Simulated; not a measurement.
```sh
dft run in.yaml --threads 2 --pin off --events-out ev --progress --plain --max-ram 32768MiB --backend cpu
```

```yaml
crystal:
  periodic: [false, false, false]
  atoms:
    - {symbol: Cl, position_ang: [-2.659837, -1.468160, -0.155365]}
    - {symbol: In, position_ang: [-0.328549, -1.367883, 0.145500]}
    - {symbol: Ge, position_ang: [0.541165, 1.061607, -0.074064]}
    - {symbol: H, position_ang: [0.334925, -2.919947, 0.450032]}
    - {symbol: H, position_ang: [0.194440, 1.601411, -1.470393]}
    - {symbol: H, position_ang: [-0.145567, 1.944901, 0.979298]}
    - {symbol: H, position_ang: [2.063423, 1.148069, 0.124982]}
basis:
  gaussian: {orbitals: def2-TZVPP}
total_charge: 1
magnetization: {spin_polarized: true, initial_magnetization: 1}
hamiltonian: {xc: {name: B2PLYP}}
```

Geometry: the geometry of the neutral molecule.

Describe the molecule in this file.

The species is ClGeH4In(+). It is an open-shell species. Coordination: 1 In trigonal planar; 1 Ge tetrahedral.

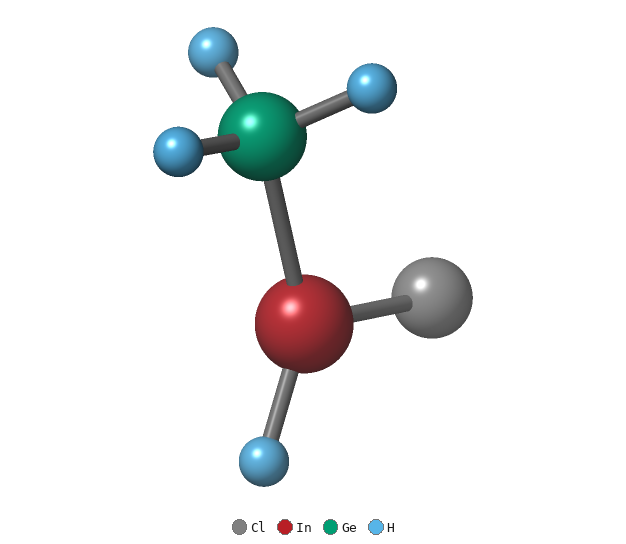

Time and hardware: the run behind this (7 atoms in its input) needed 30 s on 2 threads of AMD EPYC 7R13. The host was shared, and the program was a development build.
